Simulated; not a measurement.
# 1T-SbSI monolayer in a perpendicular field

Aim: how the 1T-SbSI monolayer screens a field along its normal, and what the field does to its bands. A positive field points along +c.

Calculated with an electronic-structure code; plane-wave DFT, PBE-D3(BJ), built-in PAW, in the first sound run; inputs show where later runs differ.

**1. Set-up**

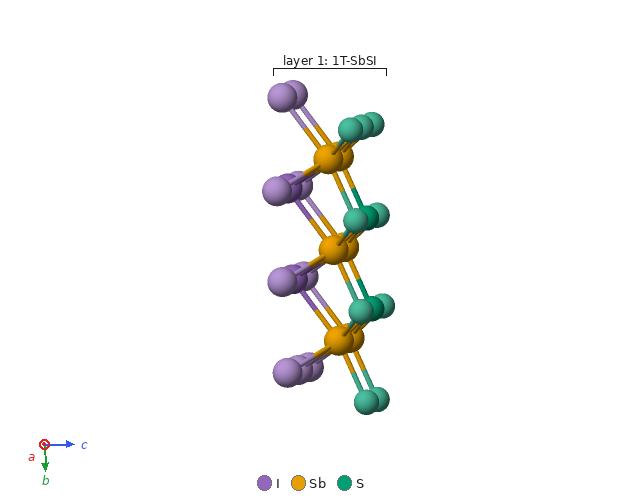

Start, viewed from the side, with the c axis across the page; iodine purple, antimony orange, sulfur teal. 1×2×1 cells are drawn. Some periodic images of atoms are drawn too.

The cell holds 3 atoms: 1 I, 1 Sb and 1 S. Its edges and angles: a = 4.137 Å, b = 4.137 Å, c = 20.872 Å, α = 90.0°, β = 90.0°, γ = 120.0°. Vacuum lies along c.

**2. Relaxation**

The starting cell is a guess, so the in-plane lattice and the atoms are relaxed first, with the slab cut off from its images along the normal. The program lengthens the vector along the normal by itself, so c and the volume that it reports differ from the typed ones.

input.yaml reads:

```yaml
crystal:
  lattice:
    - [4.137, 0.0, 0.0]
    - [-2.0685, 3.5827470955, 0.0]
    - [0.0, 0.0, 20.8719264494]
  atoms:
    - { symbol: I, position: [0.6666666667, 0.3333333333, 0.4312012129] }
    - { symbol: Sb, position: [0.0, 0.0, 0.51725474] }
    - { symbol: S, position: [0.3333333333, 0.6666666667, 0.5687987871] }
  periodic: [true, true, false]
kpoints:
  mp_grid: { grid: [12, 12, 1] }
hamiltonian:
  xc: pbe
  dispersion: d3bj
scf:
  occupations: { method: fermi_dirac, width: 0.05 }
  convergence: { dr2_threshold: 1.0e-09 }
relax:
  f_tol: 0.004
  max_steps: 90
  cell: {}
output:
  write_potential: true
  write_density: true
  volumetric_format: npy
```

Command:

```sh
$ dft run input.yaml --threads 4 --pin off --max-ram 6144MiB --backend cpu --events-out ev --progress --plain --runs-dir out
```

Numbers of over 12 decimals in the logs are rounded to 6 here.

What it wrote:

```text
Warning: crystal.periodic: the lattice vector that does not repeat stood 0.000° off the slab's normal, 20.872 Å along it as the deck builds it. The run solves the slab on a vector along the normal, 29.544 Å long, with every atom where it was (on the deck's vector they left 18.00 Å outside them, and the widest stretch free of ions among them is 1.80 Å). A fractional position that the run reports is one of the run's ce [...]
Warning: relax.cell: scf.convergence.dr2_threshold = 1e-9 eV is looser than the 1.8106485273e-10 eV advised for a relaxation that steers and ends on the stress (1e-10 eV for each atom of the cell: 3, times the square of relax.cell.stress_2d_tol = 0.05 N/m over 12.9 Å (the atoms' height at the walk's start and 5 Å past either face), 3.884e-2 GPa, over a crystal's default 0.05). What an SCF threshold leaves in a stress goes as its square root, and in the free energy as the threshold itself, and one threshold admits the most on a small cell: [figures from the program's tests cut] Set scf.convergence.dr2_threshold to 1.8106485273e-10 eV or tighter. [rest of the remark cut]
crystal.periodic: the lattice vector that does not repeat stood 0.000° off the slab's normal, 20.872 Å along it as the deck builds it. The run solves the slab on a vector along the normal, 29.544 Å long, with every atom where it was (on the deck's vector they left 18.00 Å outside them, and the widest stretch free of ions among them is 1.80 Å). A fractional position that the run reports is one of the run's cell, which [...]
Engine: dft, aarch64-unknown-linux-gnu
Pseudopotentials: kind: paw
Pseudopotential: I, paw, valence charge 17, recommended cutoff 420 eV (normal), I.paw
Pseudopotential: Sb, paw, valence charge 15, recommended cutoff 420 eV (normal), Sb.paw
Pseudopotential: S, paw, valence charge 6, recommended cutoff 420 eV (normal), S.paw
Functional definition: PBE
  parameter kappa = 0.804
  parameter beta = 0.066725
  exchange = pbe_x(kappa = kappa, mu = beta*pi^2/3)
  correlation = pbe_c(beta = beta)
Crystal: 3 atoms, lattice volume = 437.894 Å³
Basis set: ecut = 420 eV, 8451 PW (Γ), exchange–correlation on 60×60×400 points (8 copies of the dense FFT grid, shifted against one another)
Bands: 23, of which v1, the nominal top of the filled ones, is band 19 counted from 1 (18 counted from 0)
Symmetry: 6 space group operations
Space group: P3m1 (ITA 156), of the structure as read, at distance tolerance 7.6e-5 Å
k-points: 19 of 144 (time reversal used)
Non-local potential: I, projectors of the file, l = 0: 2, l = 1: 2, l = 2: 2, l = 3: 2
Non-local potential: Sb, projectors of the file, l = 0: 2, l = 1: 2, l = 2: 2, l = 3: 2
Non-local potential: S, projectors of the file, l = 0: 2, l = 1: 2, l = 2: 2
PAW form: soft (Blöchl's): semilocal exchange-correlation on the pseudo side does not see the compensation charge
PAW one-centre angular grid: I, 590 points (default); XC on 64 Gauss nodes
PAW one-centre angular grid: Sb, 590 points (default); XC on 64 Gauss nodes
PAW one-centre angular grid: S, 110 points (default); XC on 64 Gauss nodes
Initial density: superposition of atomic densities (neutral atoms: chi_scale 0, normalization atom), corrected by the library's trained network
Initial wavefunctions: pseudopotential atomic-orbital guess
Functional: x = pbe(κ = 0.804, μ = 0.219515), c = pbe(β = 0.066725)
SCF iter   1: F=—  HF=-14900.622412 eV  |F-HF|=—  |Δ(HF+E_count)|=         —  Δρ=9.35e-4  dr2=1.77e-2  ethr=1.77e-3  ⟨swp⟩=16.1  Hψ=3487  notcnv=0
preconditioner: auto → Resta (q_TF=auto, 1.815 Å⁻¹)  ε∞=1.7  [insulator: Δε(μ)=0.961 eV  Ē_g=9.133 eV  σ=0.050 eV  W_gap=1.00  n_scr=46 (ndim 8)  ℏωp=7.5 eV  f_vac=0.774  D(μ)=0.00/eV (n_scr^D=0)  ε∞_Penn≈1.7  vacuum switching on, ρ_ref=6.0e-3 e/Å³]
SCF iter   2: F=—  HF=-14900.619652 eV  |F-HF|=—  |Δ(HF+E_count)|=   2.76e-3  Δρ=6.10e-4  dr2=9.44e-3  ethr=4.67e-5  ⟨swp⟩=4.3  Hψ=1358  notcnv=0
SCF iter   3: F=—  HF=-14900.620290 eV  |F-HF|=—  |Δ(HF+E_count)|=   6.38e-4  Δρ=5.67e-4  dr2=1.34e-2  ethr=2.48e-5  ⟨swp⟩=3.2  Hψ=649  notcnv=0
SCF iter   4: F=—  HF=-14900.619263 eV  |F-HF|=—  |Δ(HF+E_count)|=   1.03e-3  Δρ=1.84e-4  dr2=3.19e-4  ethr=2.48e-5  ⟨swp⟩=2.5  Hψ=560  notcnv=0
SCF iter   5: F=—  HF=-14900.619565 eV  |F-HF|=—  |Δ(HF+E_count)|=   3.02e-4  Δρ=6.54e-5  dr2=2.62e-5  ethr=8.40e-7  ⟨swp⟩=3.1  Hψ=786  notcnv=0
SCF iter   6: F=—  HF=-14900.619560 eV  |F-HF|=—  |Δ(HF+E_count)|=   4.63e-6  Δρ=2.07e-5  dr2=2.17e-6  ethr=6.90e-8  ⟨swp⟩=3.4  Hψ=882  notcnv=0
SCF iter   7: F=—  HF=-14900.619538 eV  |F-HF|=—  |Δ(HF+E_count)|=   2.15e-5  Δρ=5.81e-6  dr2=1.29e-7  ethr=5.72e-9  ⟨swp⟩=3.1  Hψ=876  notcnv=0
SCF iter   8: F=—  HF=-14900.619539 eV  |F-HF|=—  |Δ(HF+E_count)|=   7.31e-7  Δρ=1.34e-6  dr2=8.29e-9  ethr=3.41e-10  ⟨swp⟩=3.0  Hψ=909  notcnv=0
SCF iter   9: F=-14900.619539 eV  HF=-14900.619539 eV  |F-HF|=4.37e-9  |Δ(HF+E_count)|=   2.01e-8  Δρ=3.92e-7  dr2=7.36e-10  ethr=2.63e-12  ⟨swp⟩=10.2  Hψ=3639  notcnv=0
SCF 1 converged in 9 iterations: F = -14900.619539 eV  dr2 = 7.36e-10
  greatest PAW one-centre occupation: 0.999 electrons in one spin orbital (limit 2), on the I atom at site 0 (counted from 0), in its partial waves of l = 2
relax step   1: F+E_penalty+E_count = -14900.61953920 eV  Δ(F+E_penalty+E_count) = +0.000e0 eV  max|allowed force component| = 1.817e0 eV/Å  Δτ_max = 0.0000 Å  P = +2.375 N/m  Ω = 437.894 Å³  fix = [c, alpha, beta]  reactions: c +0.000 N/m  (9 SCF iters, accepted)
Crystal: 3 atoms, lattice volume = 439.957 Å³
Basis set: ecut = 420 eV, 8457 PW (Γ), exchange–correlation on 60×60×400 points (8 copies of the dense FFT grid, shifted against one another)
Initial density: handed on by an earlier stage of this run
Initial wavefunctions: those handed on with the density
iter 1 solved again at ethr=8.71e-4 eV; its pass at ethr=3.10e-3 eV (dr2=3.31e-1 eV) is discarded
SCF iter   1: F=—  HF=-14900.984949 eV  |F-HF|=—  |Δ(HF+E_count)|=         —  Δρ=3.32e-3  dr2=3.22e-1  ethr=8.71e-4  ⟨swp⟩=1.9  Hψ=3174  notcnv=0
preconditioner: auto → Resta (q_TF=auto, 1.814 Å⁻¹)  ε∞=1.7  [insulator: Δε(μ)=1.418 eV  Ē_g=8.780 eV  σ=0.050 eV  W_gap=1.00  n_scr=46 (ndim 8)  ℏωp=7.5 eV  f_vac=0.762  D(μ)=0.00/eV (n_scr^D=0)  ε∞_Penn≈1.7  vacuum switching on, ρ_ref=5.6e-3 e/Å³]
SCF iter   2: F=—  HF=-14901.092517 eV  |F-HF|=—  |Δ(HF+E_count)|=   1.08e-1  Δρ=5.69e-3  dr2=1.67e0  ethr=8.47e-4  ⟨swp⟩=5.2  Hψ=1228  notcnv=0  recentre
SCF iter   3: F=—  HF=-14900.953184 eV  |F-HF|=—  |Δ(HF+E_count)|=   1.39e-1  Δρ=1.81e-3  dr2=3.57e-2  ethr=8.47e-4  ⟨swp⟩=4.7  Hψ=1036  notcnv=0
[...]
SCF iter   8: F=—  HF=-14901.009865 eV  |F-HF|=—  |Δ(HF+E_count)|=   2.00e-5  Δρ=9.16e-6  dr2=8.84e-7  ethr=4.99e-9  ⟨swp⟩=2.3  Hψ=717  notcnv=0
SCF iter   9: F=—  HF=-14901.009865 eV  |F-HF|=—  |Δ(HF+E_count)|=   1.76e-7  Δρ=2.16e-6  dr2=3.62e-8  ethr=2.33e-9  ⟨swp⟩=2.8  Hψ=737  notcnv=0
SCF iter  10: F=—  HF=-14901.009865 eV  |F-HF|=—  |Δ(HF+E_count)|=   1.48e-8  Δρ=6.97e-7  dr2=3.02e-9  ethr=9.53e-11  ⟨swp⟩=3.3  Hψ=811  notcnv=0
SCF iter  11: F=-14901.009865 eV  HF=-14901.009865 eV  |F-HF|=2.36e-11  |Δ(HF+E_count)|=   1.50e-9  Δρ=1.31e-7  dr2=8.52e-11  ethr=2.63e-12  ⟨swp⟩=11.2  Hψ=3122  notcnv=0
SCF 3 converged in 11 iterations: F = -14901.009865 eV  dr2 = 8.52e-11
relax step   3: F+E_penalty+E_count = -14901.00986499 eV  Δ(F+E_penalty+E_count) = -6.190e-2 eV  max|allowed force component| = 2.042e-1 eV/Å  Δτ_max = 0.1311 Å  P = -0.781 N/m  Ω = 425.570 Å³  energy of the carried Pulay correction = +3.727e-4 eV  fix = [c, alpha, beta]  reactions: c -0.000 N/m  (11 SCF iters, accepted)
[...]
relax step   4: F+E_penalty+E_count = -14901.01849879 eV  Δ(F+E_penalty+E_count) = -8.634e-3 eV  max|allowed force component| = 7.148e-2 eV/Å  Δτ_max = 0.0203 Å  P = -0.363 N/m  Ω = 418.760 Å³  energy of the carried Pulay correction = +5.834e-4 eV  fix = [c, alpha, beta]  reactions: c -0.000 N/m  (10 SCF iters, accepted)
[...]
relax step   5: F+E_penalty+E_count = -14901.02012137 eV  Δ(F+E_penalty+E_count) = -1.623e-3 eV  max|allowed force component| = 3.226e-2 eV/Å  Δτ_max = 0.0013 Å  P = -0.005 N/m  Ω = 415.040 Å³  energy of the carried Pulay correction = +6.998e-4 eV  fix = [c, alpha, beta]  reactions: c -0.000 N/m  (8 SCF iters, accepted)
[...]
relax step   6: F+E_penalty+E_count = -14901.02026418 eV  Δ(F+E_penalty+E_count) = -1.428e-4 eV  max|allowed force component| = 5.143e-3 eV/Å  Δτ_max = 0.0053 Å  P = +0.001 N/m  Ω = 414.465 Å³  energy of the carried Pulay correction = +7.179e-4 eV  fix = [c, alpha, beta]  reactions: c +0.000 N/m  (8 SCF iters, accepted)
[...]
relax step   7: F+E_penalty+E_count = -14901.02026470 eV  Δ(F+E_penalty+E_count) = -5.187e-7 eV  max|allowed force component| = 2.170e-3 eV/Å  Δτ_max = 0.0005 Å  P = -0.001 N/m  Ω = 414.486 Å³  energy of the carried Pulay correction = +7.172e-4 eV  fix = [c, alpha, beta]  reactions: c -0.000 N/m  (6 SCF iters, accepted)
Basis set: ecut = 420 eV, 8115 PW (Γ), exchange–correlation on 54×54×400 points (8 copies of the dense FFT grid, shifted against one another)
Initial wavefunctions: pseudopotential atomic-orbital guess (no wavefunctions were taken with the density)
iter 1 solved again at ethr=3.25e-6 eV; its pass at ethr=3.10e-3 eV (dr2=1.23e-3 eV) is discarded
SCF iter   1: F=—  HF=-14901.019613 eV  |F-HF|=—  |Δ(HF+E_count)|=         —  Δρ=2.02e-5  dr2=2.60e-7  ethr=3.25e-6  ⟨swp⟩=5.1  Hψ=4870  notcnv=0
eigensolver tolerance schedule: the retry pair's looser diagonalisation over-reported the residual by 4737.24 of it (diagonalisation noise at an unbounded share of the residual, at the tolerance the schedule requests for it); recorded, not acted on — ethr = c·dr2/N_el stays at c = 1.0e-1
preconditioner: auto → Resta (q_TF=auto, 1.832 Å⁻¹)  ε∞=1.8  [insulator: Δε(μ)=1.647 eV  Ē_g=8.687 eV  σ=0.050 eV  W_gap=1.00  n_scr=34 (ndim 8)  ℏωp=7.7 eV  f_vac=0.754  D(μ)=0.00/eV (n_scr^D=0)  ε∞_Penn≈1.8  vacuum switching on, ρ_ref=5.5e-3 e/Å³]
SCF iter   2: F=—  HF=-14901.019587 eV  |F-HF|=—  |Δ(HF+E_count)|=   2.61e-5  Δρ=9.79e-6  dr2=9.94e-8  ethr=6.85e-10  ⟨swp⟩=5.3  Hψ=1448  notcnv=0
SCF iter   3: F=—  HF=-14901.019587 eV  |F-HF|=—  |Δ(HF+E_count)|=   2.01e-7  Δρ=4.62e-6  dr2=6.58e-7  ethr=2.62e-10  ⟨swp⟩=3.5  Hψ=936  notcnv=0  recentre
SCF iter   4: F=—  HF=-14901.019587 eV  |F-HF|=—  |Δ(HF+E_count)|=   3.49e-8  Δρ=1.92e-6  dr2=4.36e-8  ethr=2.62e-10  ⟨swp⟩=2.5  Hψ=601  notcnv=0
SCF iter   5: F=—  HF=-14901.019587 eV  |F-HF|=—  |Δ(HF+E_count)|=   1.70e-9  Δρ=7.87e-7  dr2=1.10e-9  ethr=1.15e-10  ⟨swp⟩=1.8  Hψ=534  notcnv=0
SCF iter   6: F=-14901.019587 eV  HF=-14901.019587 eV  |F-HF|=7.46e-11  |Δ(HF+E_count)|=   1.08e-9  Δρ=2.02e-7  dr2=9.06e-11  ethr=2.63e-12  ⟨swp⟩=16.1  Hψ=3680  notcnv=0
SCF 8 converged in 6 iterations: F = -14901.019587 eV  dr2 = 9.06e-11
relax step   8: F+E_penalty+E_count = -14901.01958683 eV  Δ(F+E_penalty+E_count) = +6.779e-4 eV  max|allowed force component| = 2.259e-3 eV/Å  Δτ_max = 0.0000 Å  P = -0.002 N/m  Ω = 414.486 Å³  fix = [c, alpha, beta]  reactions: c -0.000 N/m  stress off target by 1.68e-3 N/m on what of the cell is left free  SCF on the basis re-selected at this cell (its energy is not comparable with the rows above)  (6 SCF iters)
basis re-selected at this cell: Δ(F+E_penalty+E_count) = +6.779e-4 eV, ΔP = -0.001 N/m vs the last step (what re-selecting the basis moved, of the pressure what is left beyond the Pulay correction that the steps carried, after the strain that the cell walked since its last selection, with what the two solves' SCF thresholds leave and, on support functions, any second-order correction that the steps lacked; it is no measure of the basis error at this ecutwfc). The dense FFT grid was sized anew with the basis: this SCF ran on 27×27×200 points, the steps before it on 30×30×200, so part of this shift can come from that change (see relax.cell in the input reference). [rest of the remark cut]
SCF converged after 6 iterations
Free energy (F): -14901.019587 eV
Harris-Foulkes:  -14901.019587 eV  (|F-HF|=7.46e-11)
Internal energy: -14901.019587 eV  (E = F + TS)
E sigma→0 (E₀):  -14901.019587 eV
Entropy (-TS):   -0.000000 eV (-0.000 meV/atom)
Fermi energy:    -4.954544 eV
--- Per-component energies (eV) ---
  E_band       = -1046.868941
  E_kinetic    = 499.891970
  E_local      = -57111.144987  (includes V_loc(G=0)·N_el)
  E_nonlocal   = 298.228258
  E_hartree    = 28243.866823
  E_xc         = -362.811575
  E_vxc        = -310.945459  (∫ρ·V_xc dr)
  E_paw        = -9988.935234  (= ΣΔE_a)
  E_vpaw       = -910.632436  (= ΣTr[D̂ρ^β])
  E_aug_tail   = -0.000009  (compensation charges beyond the density's cutoff)
  E_ewald      = 23520.657090
  E_disp       = -0.771923  (pairwise vdW)
  E_smearing   = -0.000000  (= −TS)
  E_closure    = -0.000000  (closes the sum)
  Σ components = -14901.019587   (vs F -14901.019587, Δ=0.00e0)
--- Forces (eV/Å), atoms counted from 1 ---
  atom   1  I      0.00000000     0.00000000     0.00113623
  atom   2  Sb    -0.00000000     0.00000000    -0.00225889
  atom   3  S     -0.00000000     0.00000000     0.00112265
  max |Σ_I F_I| component: 1.87e-8 eV/Å
--- 2D stress c σ (N/m, compression-positive) ---
       -0.001681       0.000000      -0.000000
        0.000000      -0.001681      -0.000000
       -0.000000      -0.000000      -0.000000
  P = ½ c Tr σ = -0.0017 N/m
--- Band table (eV; the first three rows and the last of 19) ---
  k-point 0: bands = [... 15 lower, -7.7875, -6.4968, -6.3714, -6.3714, -4.2029, -3.4993, -3.4993, -0.6943]
  k-point 1: bands = [... 15 lower, -7.7097, -6.7783, -6.4003, -6.1501, -4.0348, -3.4482, -3.3808, -0.5897]
  k-point 2: bands = [... 15 lower, -7.7640, -7.3859, -6.4926, -5.8729, -4.0016, -3.0919, -2.9962, -0.3743]
  k-point 18: bands = [... 15 lower, -9.3735, -7.5422, -7.5189, -6.2647, -2.6588, -2.5714, -2.1402, 1.2912]
  the weakly bound empty levels are not read free of the cell's end (no_gap_told)
--- Relaxed structure (7 steps of the walk, 7 accepted, 1 SCFs on fresh bases) ---
  F+E_penalty+E_count = -14901.01958683 eV   max|allowed force component| = 2.259e-3 eV/Å   (the final SCF, on the basis selected at the relaxed cell)
  cell:  # Å, volume = 414.4861 Å³
    - [4.024910, 0, 0]
    - [-2.012455, 3.485674, 0]
    - [0, 0, 29.543853]
  atoms:
    - { symbol: I, position: [0.666667, 0.333333, 0.293813] }
    - { symbol: Sb, position: [1.6432896697639e-19, 3.286579339527797e-19, 0.366503] }
    - { symbol: S, position: [0.333333, 0.666667, 0.411583] }
```

It took 40 s on 4 threads of Arm Neoverse V2, shared host; peak memory 0.77 GiB.

The steps of the relaxation:

```csv
step,energy less that of the first step (eV),largest force component (eV/Å),volume (Å³)
1,0.0000,1.8170,437.89
2,-0.3284,0.5019,439.96
3,-0.3903,0.2042,425.57
4,-0.3990,0.0715,418.76
5,-0.4006,0.0323,415.04
6,-0.4007,0.0051,414.47
7,-0.4007,0.0022,414.49
8*,-0.4000,0.0023,414.49
```

Relaxation steps marked * repeat the geometry before them on a plane-wave basis chosen anew for their cell, so energy and pressure can jump there.

The run keeps the 6 symmetry operations that it works with, so distortions that break them were not tested.

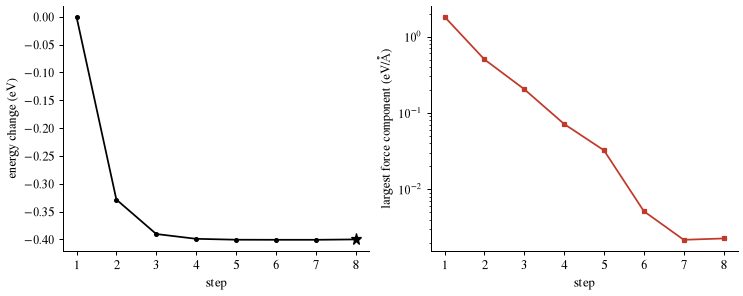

Energy and largest force along the relaxation. Stars mark steps on a basis chosen anew.

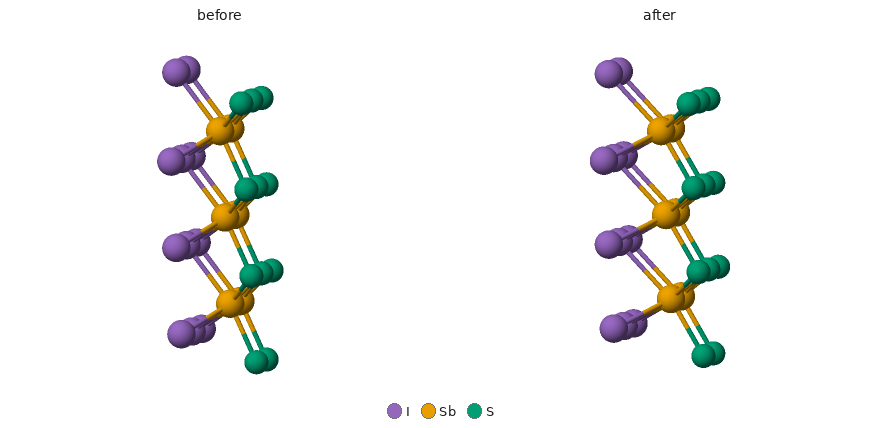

The structure before and after the relaxation, drawn at the same scale.

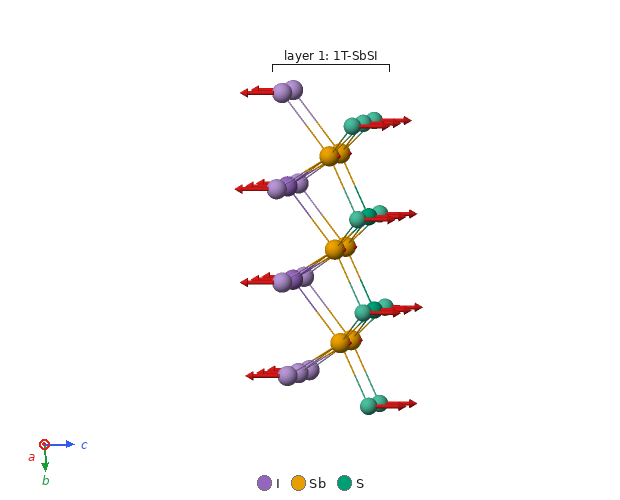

Displacements in the relaxation, exaggerated, measured against the changing cell; the longest in the cell stands for 0.32 Å. 1×2×1 cells are drawn. Some periodic images of atoms are drawn too.

```csv
cell as run,before,after,change
a (Å),4.137,4.025,-2.7 %
b (Å),4.137,4.025,-2.7 %
```

The atoms that moved most (Å, along periodic axes as changes of fractional coordinates times the final cell, across vacuum about the mean position):

```csv
atom,dx,dy,dz,length
I1,0.000,0.000,-0.320,0.320
S3,0.000,0.000,0.288,0.288
Sb2,0.000,0.000,0.032,0.032
```

Final coordinates:

```xyz
3
Lattice="4.0249 0.0000 0.0000 -2.0125 3.4857 0.0000 0.0000 0.0000 29.5439" Properties=species:S:1:pos:R:3
I     2.0125    1.1619    8.6804
Sb    0.0000    0.0000   10.8279
S     0.0000    2.3238   12.1597
```

The lattice constant a goes from 4.137 to 4.025 Å.

[end of part 1 of 4]

[Logs are printed without paths, hosts, clocks, repeated set-up lines and the standing remarks that a program may print on its own settings, such as how far it seeks lower states.]

[Hosts, paths, dates, database ids (printed as entryN), source tags and the programs' standing remarks are cut or masked in the printed files.]

[Maps of the electrostatic potential energy from the program leave out the sawtooth potential of an applied field or a dipole correction, so their vacuum need not be flat; planar profiles and work functions include it.]
